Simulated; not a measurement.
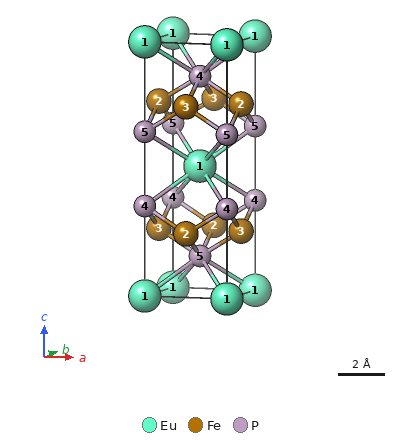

Fig. 1: The structure as given in the input (ball-and-stick view of the cell 2 times as large as that of the calculation, set on its symmetry axes, seen slightly off an axis; atoms are numbered from 1 in the order of the input).

Geometry relaxation, with input and output: EuFe₂P₂ (part 1 of 2)

- system: EuFe₂P₂ (I4/mmm, 5 atoms in the cell)
- method: DFT PBE, scalar-relativistic, plane waves, PAW, spin-polarised

Figures and captions count atoms from 1; the log counts them from 0 in places.

## Input
```yaml
crystal:
  lattice:
    - [-1.9089, 1.9089, 5.6186]
    - [1.9089, -1.9089, 5.6186]
    - [1.9089, 1.9089, -5.6186]
  atoms:
    - { symbol: Eu, position: [0.0, 0.0, 0.0], spin: 7.32 }
    - { symbol: Fe, position: [0.25, 0.75, 0.5], spin: -0.05 }
    - { symbol: Fe, position: [0.75, 0.25, 0.5], spin: -0.05 }
    - { symbol: P, position: [0.3537514109, 0.3537514109, 0.0] }
    - { symbol: P, position: [0.6462485891, 0.6462485891, 0.0] }
basis:
  ecutwfc: 420
  ecutrho_ratio: 4
kpoints:
  mp_grid: { grid: [14, 14, 14] }
hamiltonian:
  xc: pbe
scf:
  occupations: { method: gaussian, width: 0.05 }
output:
  forces: true
  stress: true
  eigenvalues: true
  populations: true
  efg:
    contact_densities: true
    quadrupole_moments_barn: { Fe: 0.16, Eu: 0.903 }
magnetization:
  spin_polarized: true
relax:
  f_tol: 0.01
  max_steps: 40
```

Run as:
```bash
dft run input.yaml --threads 2 --pin off --max-ram 5120MiB --backend cpu --events-out ev --progress --plain --runs-dir out
```

## What the program printed
```
Warning: where an SCF of this run starts from atoms to list the orders of its open shells, Eu (site 0, from 0) starts with 6.32 μB on its 4f shell and 0.68 μB on its 5d shell, in the place of the 7.32 μB that the deck gives it: its open shells can hold no more by Hund's first rule. To start from spheres of the given moment, type scf.initial_density.shell_occupations: []
Warning: output.stress: scf.convergence.dr2_threshold = 1e-7 eV (the SCF's general default) is looser than the 5e-10 eV advised for a printed stress (1e-10 eV for each atom of the cell: 5). What an SCF threshold leaves in a stress goes as its square root, and in the free energy as the threshold itself, and one threshold admits the most on a small cell: of the crystals measured, under no hybrid functional and no lock of the moments, on runs that ended without the residual-converged pass, on stresses that held no estimate of that error, the worst erred by over 100 MPa in a component at 1e-7 eV an atom and by under 5 at 1e-10. Every solve of this run answers to scf.convergence.dr2_threshold, and the tensor of one is reported: a single SCF on the reported geometry and on this run's grids (its basis.xc_grid and basis.ecutrho_ratio typed), with scf.convergence.dr2_threshold at 5e-10 eV or tighter, prints it and tightens no other solve. Else set scf.convergence.dr2_threshold to 5e-10 eV or tighter. The threshold is an SCF's pass mark: one that does not reach it within its budget of iterations ends unconverged, or closes short of it on a stop that the run arms, and scf.convergence.dr2_threshold's page says what that costs each kind of run
basis.fft_grid_basis auto: the FFT boxes are laid along the combinations [[1, 0, 1], [0, 1, 1], [0, 0, 1]] of the cell's own vectors, 3.818, 3.818 and 6.233 Å long. The dense box has 27×27×45 points. Along the cell's own vectors, as sized, it would have 45×45×45, 2.78 times as many. Of the 16 symmetry operations that the crystal satisfies within crystal.symmetry.tolerance (time reversal apart; of a slab, those that keep its plane) the dense box along the cell's own vectors carries 16, and the one as laid loses 12 of those. basis.fft_grid_basis: typed keeps the cell's own vectors: state it where this run's energies or levels are differenced outside the engine with another run's, or held beside a run that keeps those vectors.
Eu: projections on atomic orbitals take those of the free atom [Kr 4d10] 4f7 5s2 5p6 5d0 6s2, of charge +0.00 (hamiltonian.pseudopotentials.projection_atoms); the dataset's partial waves leave at most 1.0e-3 of an orbital's norm unspanned inside its sphere
Eu: output.efg is read without spin–orbit coupling, which moves field gradients at and beside such atoms by some per cent and up to a factor of two; PAW files take it under magnetization.noncollinear and magnetization.spin_orbit
Engine: dft, aarch64-unknown-linux-gnu
Pseudopotentials: kind: paw
Pseudopotential: Eu, paw, valence charge 17, recommended cutoff 420 eV (normal), Eu.paw
Pseudopotential: Fe, paw, valence charge 16, recommended cutoff 420 eV (normal), Fe.paw
Pseudopotential: P, paw, valence charge 5, recommended cutoff 420 eV (normal), P.paw
Functional definition: PBE
  parameter kappa = 0.804
  parameter beta = 0.06672455060314922
  exchange = pbe_x(kappa = kappa, mu = beta*pi^2/3)
  correlation = pbe_c(beta = beta)
Crystal: 5 atoms, lattice volume = 81.894 Å³
Basis set: ecut = 420 eV, 1615 PW (Γ), FFT grids on a1+a3, a2+a3, a3, exchange–correlation on 54×54×90 points (8 copies of the dense FFT grid, shifted against one another)
Bands: 40, of which v1, the nominal top of the filled ones, is band 30 counted from 1 (29 counted from 0)
Symmetry: 16 space group operations
Space group: I4/mmm (ITA 139), of the structure as read, at distance tolerance 4.3e-5 Å
Magnetic group: BNS 139.531 (UNI 1191), of the structure as read, at distance tolerance 4.3e-5 Å
k-points: 244 of 2744
Non-local potential: Eu, projectors of the file, l = 0: 3, l = 1: 2, l = 2: 2, l = 3: 3
Non-local potential: Fe, projectors of the file, l = 0: 3, l = 1: 2, l = 2: 3, l = 3: 1
Non-local potential: P, projectors of the file, l = 0: 2, l = 1: 2, l = 2: 2
PAW form: soft (Blöchl's): semilocal exchange-correlation on the pseudo side does not see the compensation charge
PAW one-centre angular grid: Eu, 590 points (default); XC on 64 Gauss nodes
PAW one-centre angular grid: Fe, 590 points (default); XC on 64 Gauss nodes
PAW one-centre angular grid: P, 110 points (default); XC on 64 Gauss nodes
Initial density: superposition of atomic densities (chi_scale 0.1, normalization cell)
Starting moments: Σ|m| = 7.42 μB on 3 of 5 sites
Initial wavefunctions: pseudopotential atomic-orbital guess
Functional: x = pbe(κ = 0.804, μ = 0.2195149727645171), c = pbe(β = 0.06672455060314922)
SCF iter   1: F=—  HF=-19240.603309 eV  |F-HF|=—  |Δ(HF+E_count)|=         —  Δρ=3.69e-2 (↑3.69e-2 ↓3.26e-2)  dr2=2.55e0  dr2_m=2.31e-1  M=6.567 μB ∫|m|=6.905 μB  β_m=0.30  ethr=3.10e-3  ⟨swp⟩=7.2  Hψ=82032  notcnv=0
Mixer restart at iter 1: flushing history
preconditioner: auto → Kerker (q_TF=auto, 2.583 Å⁻¹)  [metal: Δε(μ)=0.001 eV  Ē_g=8.732 eV  σ=0.050 eV  W_gap=0.02  n_scr=32 (ndim 8)  ℏωp=26.3 eV  f_vac=0.000  D(μ)=6.85/eV (n_scr^D=78)]
spin=Collinear: Kerker preconditioning applied to the charge; magnetization (m = ρ↑ − ρ↓) channel mixes plain (no charge-response kernel on spin).
SCF iter   2: F=—  HF=-19240.475398 eV  |F-HF|=—  |Δ(HF+E_count)|=   1.28e-1  Δρ=2.03e-2 (↑2.03e-2 ↓1.79e-2)  dr2=2.03e0  dr2_m=1.02e-1  M=6.533 μB ∫|m|=6.863 μB  β_m=0.38  ethr=3.10e-3  ⟨swp⟩=2.7  Hψ=33471  notcnv=0  defer=804
SCF iter   3: F=—  HF=-19241.811548 eV  |F-HF|=—  |Δ(HF+E_count)|=    1.34e0  Δρ=1.66e-2 (↑1.66e-2 ↓1.46e-2)  dr2=2.05e0  dr2_m=4.80e-2  M=6.545 μB ∫|m|=6.862 μB  β_m=0.40  ethr=3.10e-3  ⟨swp⟩=2.0  Hψ=23683  notcnv=0  defer=799
SCF iter   4: F=—  HF=-19243.157026 eV  |F-HF|=—  |Δ(HF+E_count)|=    1.35e0  Δρ=1.05e-2 (↑1.05e-2 ↓7.75e-3)  dr2=8.24e-1  dr2_m=1.84e-2  M=6.614 μB ∫|m|=6.919 μB  β_m=0.67  ethr=3.10e-3  ⟨swp⟩=2.8  Hψ=30727  notcnv=0  defer=836
SCF iter   5: F=—  HF=-19243.076263 eV  |F-HF|=—  |Δ(HF+E_count)|=   8.08e-2  Δρ=1.26e-2 (↑1.26e-2 ↓1.20e-2)  dr2=4.91e-1  dr2_m=1.14e-3  M=6.777 μB ∫|m|=7.075 μB  β_m=0.84  ethr=1.40e-3  ⟨swp⟩=4.0  Hψ=40483  notcnv=0  defer=830
SCF iter   6: F=—  HF=-19243.293257 eV  |F-HF|=—  |Δ(HF+E_count)|=   2.17e-1  Δρ=9.69e-3 (↑9.69e-3 ↓5.75e-3)  dr2=2.05e-1  dr2_m=9.02e-3  M=6.799 μB ∫|m|=7.118 μB  β_m=0.74  ethr=8.32e-4  ⟨swp⟩=2.7  Hψ=32688  notcnv=0  defer=859
SCF iter   7: F=—  HF=-19243.324006 eV  |F-HF|=—  |Δ(HF+E_count)|=         —  Δρ=3.13e-3 (↑3.13e-3 ↓7.14e-4)  dr2=1.58e-2  dr2_m=1.52e-3  M=6.774 μB ∫|m|=7.122 μB  β_m=0.74  ethr=3.47e-4  ⟨swp⟩=3.2  Hψ=33141  notcnv=0  defer=856
Mixer restart at iter 7: flushing history
SCF iter   8: F=—  HF=-19243.331197 eV  |F-HF|=—  |Δ(HF+E_count)|=   7.19e-3  Δρ=1.42e-3 (↑1.09e-3 ↓1.42e-3)  dr2=3.94e-3  dr2_m=8.09e-5  M=6.770 μB ∫|m|=7.124 μB  β_m=0.71  ethr=2.68e-5  ⟨swp⟩=2.7  Hψ=38753  notcnv=0  defer=857
SCF iter   9: F=—  HF=-19243.330537 eV  |F-HF|=—  |Δ(HF+E_count)|=   6.60e-4  Δρ=1.61e-3 (↑1.61e-3 ↓5.95e-4)  dr2=4.98e-3  dr2_m=2.74e-4  M=6.774 μB ∫|m|=7.136 μB  β_m=0.67  ethr=6.69e-6  ⟨swp⟩=2.0  Hψ=36131  notcnv=0  defer=857
SCF iter  10: F=—  HF=-19243.331035 eV  |F-HF|=—  |Δ(HF+E_count)|=   4.98e-4  Δρ=4.73e-4 (↑4.73e-4 ↓3.90e-4)  dr2=6.07e-4  dr2_m=1.64e-5  M=6.773 μB ∫|m|=7.139 μB  β_m=0.59  ethr=6.69e-6  ⟨swp⟩=2.4  Hψ=35086  notcnv=0  defer=854
SCF iter  11: F=—  HF=-19243.330017 eV  |F-HF|=—  |Δ(HF+E_count)|=   1.02e-3  Δρ=2.82e-4 (↑2.82e-4 ↓1.79e-4)  dr2=8.97e-5  dr2_m=1.01e-5  M=6.771 μB ∫|m|=7.140 μB  β_m=0.79  ethr=1.03e-6  ⟨swp⟩=2.1  Hψ=33193  notcnv=0  defer=853
SCF iter  12: F=—  HF=-19243.330107 eV  |F-HF|=—  |Δ(HF+E_count)|=   8.96e-5  Δρ=8.13e-5 (↑6.23e-5 ↓8.13e-5)  dr2=2.30e-5  dr2_m=2.55e-7  M=6.770 μB ∫|m|=7.137 μB  β_m=0.90  ethr=1.52e-7  ⟨swp⟩=2.0  Hψ=33950  notcnv=0  defer=857
SCF iter  13: F=—  HF=-19243.330111 eV  |F-HF|=—  |Δ(HF+E_count)|=   3.45e-6  Δρ=5.58e-5 (↑5.58e-5 ↓4.96e-5)  dr2=1.17e-5  dr2_m=1.75e-7  M=6.769 μB ∫|m|=7.137 μB  β_m=0.92  ethr=3.90e-8  ⟨swp⟩=1.1  Hψ=20289  notcnv=0  defer=857
SCF iter  14: F=—  HF=-19243.330110 eV  |F-HF|=—  |Δ(HF+E_count)|=   5.95e-7  Δρ=2.09e-5 (↑2.09e-5 ↓1.44e-5)  dr2=9.14e-7  dr2_m=1.70e-8  M=6.769 μB ∫|m|=7.137 μB  β_m=0.96  ethr=1.99e-8  ⟨swp⟩=2.0  Hψ=29004  notcnv=0  defer=861
SCF iter  15: F=-19243.330109 eV  HF=-19243.330110 eV  |F-HF|=7.05e-7  |Δ(HF+E_count)|=   2.42e-7  Δρ=1.68e-5 (↑1.68e-5 ↓1.20e-5)  dr2=6.94e-7  dr2_m=1.68e-8  M=6.769 μB ∫|m|=7.137 μB  ethr=1.55e-9  ⟨swp⟩=11.9  Hψ=94734  notcnv=0
SCF 1 converged in 15 iterations: F = -19243.330109 eV  dr2 = 6.94e-7
  greatest PAW one-centre occupation: 1.000 electrons in one spin orbital (limit 2), on the Fe atom at site 2 (counted from 0), in its partial waves of l = 0
relax step   1: F+E_penalty+E_count = -19243.33010947 eV  Δ(F+E_penalty+E_count) = +0.000e0 eV  max|allowed force component| = 8.064e-1 eV/Å  Δτ_max = 0.0000 Å  (15 SCF iters, dr2 threshold 2.50e-6 eV, accepted)
Initial density: handed on by an earlier stage of this run
Starting moments: Σ|m| = 7.42 μB on 3 of 5 sites; this step starts from the density that it was given
Initial wavefunctions: those handed on with the density
iter 1 solved again at ethr=3.49e-6 eV; its pass at ethr=3.10e-3 eV (dr2=2.06e-3 eV) is discarded
SCF iter   1: F=—  HF=-19243.368059 eV  |F-HF|=—  |Δ(HF+E_count)|=         —  Δρ=1.26e-3 (↑1.26e-3 ↓1.07e-3)  dr2=2.56e-3  dr2_m=1.03e-4  M=6.758 μB ∫|m|=7.143 μB  β_m=0.30  ethr=3.49e-6  ⟨swp⟩=2.8  Hψ=67396  notcnv=0  defer=922
preconditioner: auto → Kerker (q_TF=auto, 2.583 Å⁻¹)  [metal: Δε(μ)=0.001 eV  Ē_g=8.420 eV  σ=0.050 eV  W_gap=0.01  n_scr=32 (ndim 8)  ℏωp=26.3 eV  f_vac=0.000  D(μ)=3.33/eV (n_scr^D=32)]
spin=Collinear: Kerker preconditioning applied to the charge; magnetization (m = ρ↑ − ρ↓) channel mixes plain (no charge-response kernel on spin).
SCF iter   2: F=—  HF=-19243.368439 eV  |F-HF|=—  |Δ(HF+E_count)|=   3.80e-4  Δρ=8.71e-4 (↑7.93e-4 ↓8.71e-4)  dr2=2.65e-3  dr2_m=4.05e-5  M=6.757 μB ∫|m|=7.141 μB  β_m=0.50  ethr=3.49e-6  ⟨swp⟩=1.4  Hψ=21181  notcnv=0  defer=922
SCF iter   3: F=—  HF=-19243.370080 eV  |F-HF|=—  |Δ(HF+E_count)|=   1.64e-3  Δρ=5.84e-4 (↑5.34e-4 ↓5.84e-4)  dr2=2.17e-3  dr2_m=1.68e-5  M=6.756 μB ∫|m|=7.141 μB  β_m=0.75  ethr=3.49e-6  ⟨swp⟩=1.9  Hψ=22002  notcnv=0  defer=922
SCF iter   4: F=—  HF=-19243.370636 eV  |F-HF|=—  |Δ(HF+E_count)|=   5.56e-4  Δρ=3.40e-4 (↑3.05e-4 ↓3.40e-4)  dr2=7.70e-4  dr2_m=1.14e-6  M=6.756 μB ∫|m|=7.142 μB  β_m=0.74  ethr=3.49e-6  ⟨swp⟩=2.0  Hψ=28014  notcnv=0  defer=923
SCF iter   5: F=—  HF=-19243.370468 eV  |F-HF|=—  |Δ(HF+E_count)|=   1.68e-4  Δρ=3.80e-4 (↑3.80e-4 ↓2.99e-4)  dr2=3.37e-4  dr2_m=2.79e-6  M=6.758 μB ∫|m|=7.147 μB  β_m=0.87  ethr=1.30e-6  ⟨swp⟩=2.0  Hψ=26708  notcnv=0  defer=925
SCF iter   6: F=—  HF=-19243.370575 eV  |F-HF|=—  |Δ(HF+E_count)|=   1.07e-4  Δρ=1.73e-4 (↑1.73e-4 ↓4.70e-5)  dr2=3.10e-5  dr2_m=4.57e-6  M=6.758 μB ∫|m|=7.148 μB  β_m=0.73  ethr=5.71e-7  ⟨swp⟩=2.0  Hψ=25708  notcnv=0  defer=923
SCF iter   7: F=—  HF=-19243.370588 eV  |F-HF|=—  |Δ(HF+E_count)|=   1.28e-5  Δρ=8.35e-5 (↑8.35e-5 ↓3.42e-5)  dr2=1.14e-5  dr2_m=7.32e-7  M=6.758 μB ∫|m|=7.149 μB  β_m=0.86  ethr=5.25e-8  ⟨swp⟩=2.1  Hψ=30579  notcnv=0  defer=923
SCF iter   8: F=—  HF=-19243.370593 eV  |F-HF|=—  |Δ(HF+E_count)|=   4.92e-6  Δρ=3.46e-5 (↑3.46e-5 ↓1.06e-5)  dr2=2.52e-6  dr2_m=1.49e-7  M=6.758 μB ∫|m|=7.149 μB  β_m=0.93  ethr=1.94e-8  ⟨swp⟩=2.0  Hψ=29746  notcnv=0  defer=923
SCF iter   9: F=-19243.370593 eV  HF=-19243.370593 eV  |F-HF|=7.59e-7  |Δ(HF+E_count)|=   4.42e-7  Δρ=2.99e-5 (↑2.99e-5 ↓5.22e-6)  dr2=7.95e-7  dr2_m=1.66e-7  M=6.758 μB ∫|m|=7.149 μB  ethr=4.27e-9  ⟨swp⟩=9.4  Hψ=84515  notcnv=0
SCF 2 converged in 9 iterations: F = -19243.370593 eV  dr2 = 7.95e-7
relax step   2: F+E_penalty+E_count = -19243.37059270 eV  Δ(F+E_penalty+E_count) = -4.048e-2 eV  max|allowed force component| = 3.269e-1 eV/Å  Δτ_max = 0.0356 Å  (9 SCF iters, dr2 threshold 4.06e-5 eV, accepted)
SCF iter   1: F=—  HF=-19243.376506 eV  |F-HF|=—  |Δ(HF+E_count)|=         —  Δρ=1.23e-3 (↑1.23e-3 ↓9.30e-4)  dr2=2.10e-3  dr2_m=6.26e-5  M=6.753 μB ∫|m|=7.158 μB  β_m=0.65  ethr=1.98e-5  ⟨swp⟩=3.4  Hψ=51334  notcnv=0  defer=919
preconditioner: auto → Kerker (q_TF=auto, 2.583 Å⁻¹)  [metal: Δε(μ)=0.000 eV  Ē_g=8.450 eV  σ=0.050 eV  W_gap=0.00  n_scr=32 (ndim 8)  ℏωp=26.3 eV  f_vac=0.000  D(μ)=3.17/eV (n_scr^D=32)]
spin=Collinear: Kerker preconditioning applied to the charge; magnetization (m = ρ↑ − ρ↓) channel mixes plain (no charge-response kernel on spin).
SCF iter   2: F=—  HF=-19243.375507 eV  |F-HF|=—  |Δ(HF+E_count)|=   9.99e-4  Δρ=7.76e-4 (↑6.55e-4 ↓7.76e-4)  dr2=1.08e-3  dr2_m=4.39e-6  M=6.751 μB ∫|m|=7.156 μB  β_m=0.38  ethr=3.56e-6  ⟨swp⟩=2.0  Hψ=40966  notcnv=0  defer=920
SCF iter   3: F=—  HF=-19243.376316 eV  |F-HF|=—  |Δ(HF+E_count)|=   8.09e-4  Δρ=3.66e-4 (↑3.16e-4 ↓3.66e-4)  dr2=2.60e-4  dr2_m=7.47e-6  M=6.752 μB ∫|m|=7.157 μB  β_m=0.69  ethr=1.83e-6  ⟨swp⟩=2.0  Hψ=27971  notcnv=0  defer=919
SCF iter   4: F=—  HF=-19243.377648 eV  |F-HF|=—  |Δ(HF+E_count)|=   1.33e-3  Δρ=3.04e-4 (↑2.88e-4 ↓3.04e-4)  dr2=6.06e-4  dr2_m=5.47e-7  M=6.751 μB ∫|m|=7.155 μB  β_m=0.69  ethr=4.40e-7  ⟨swp⟩=2.2  Hψ=28242  notcnv=0  defer=920
SCF iter   5: F=—  HF=-19243.378248 eV  |F-HF|=—  |Δ(HF+E_count)|=   6.00e-4  Δρ=1.51e-4 (↑1.51e-4 ↓1.18e-4)  dr2=1.96e-4  dr2_m=2.06e-6  M=6.751 μB ∫|m|=7.154 μB  β_m=0.84  ethr=4.40e-7  ⟨swp⟩=2.1  Hψ=33586  notcnv=0  defer=914
SCF iter   6: F=—  HF=-19243.378175 eV  |F-HF|=—  |Δ(HF+E_count)|=   7.34e-5  Δρ=2.34e-4 (↑2.34e-4 ↓1.51e-4)  dr2=8.62e-5  dr2_m=5.30e-6  M=6.752 μB ∫|m|=7.154 μB  β_m=0.67  ethr=3.32e-7  ⟨swp⟩=2.0  Hψ=30384  notcnv=0  defer=920
SCF iter   7: F=—  HF=-19243.378198 eV  |F-HF|=—  |Δ(HF+E_count)|=   2.34e-5  Δρ=4.56e-5 (↑4.56e-5 ↓2.75e-5)  dr2=5.19e-6  dr2_m=3.91e-7  M=6.752 μB ∫|m|=7.155 μB  β_m=0.80  ethr=1.46e-7  ⟨swp⟩=2.1  Hψ=32275  notcnv=0  defer=920
SCF iter   8: F=—  HF=-19243.378197 eV  |F-HF|=—  |Δ(HF+E_count)|=   1.01e-6  Δρ=4.32e-5 (↑4.32e-5 ↓1.30e-5)  dr2=3.33e-6  dr2_m=2.62e-7  M=6.753 μB ∫|m|=7.156 μB  β_m=0.90  ethr=8.80e-9  ⟨swp⟩=2.1  Hψ=29014  notcnv=0  defer=920
SCF iter   9: F=—  HF=-19243.378202 eV  |F-HF|=—  |Δ(HF+E_count)|=   4.96e-6  Δρ=2.57e-5 (↑2.57e-5 ↓1.88e-5)  dr2=1.70e-6  dr2_m=2.72e-8  M=6.753 μB ∫|m|=7.157 μB  β_m=0.95  ethr=5.64e-9  ⟨swp⟩=2.0  Hψ=30058  notcnv=0  defer=920
SCF iter  10: F=-19243.378202 eV  HF=-19243.378203 eV  |F-HF|=1.27e-6  |Δ(HF+E_count)|=   1.23e-6  Δρ=1.99e-5 (↑1.99e-5 ↓1.57e-5)  dr2=1.37e-6  dr2_m=1.68e-8  M=6.753 μB ∫|m|=7.157 μB  ethr=2.87e-9  ⟨swp⟩=9.7  Hψ=91802  notcnv=0
SCF 3 converged in 10 iterations: F = -19243.378202 eV  dr2 = 1.37e-6
relax step   3: F+E_penalty+E_count = -19243.37820221 eV  Δ(F+E_penalty+E_count) = -7.610e-3 eV  max|allowed force component| = 1.203e-2 eV/Å  Δτ_max = 0.0241 Å  (10 SCF iters, dr2 threshold 6.68e-6 eV, accepted)
iter 1 solved again at ethr=1.08e-10 eV; its pass at ethr=3.10e-3 eV (dr2=6.39e-8 eV) is discarded
```

The PBE relaxation behind this (5 atoms in its input) took 5.3 min on 2 threads of Arm Neoverse V1, with a peak memory of 1.3 GiB. The host was shared, and the program was a development build.
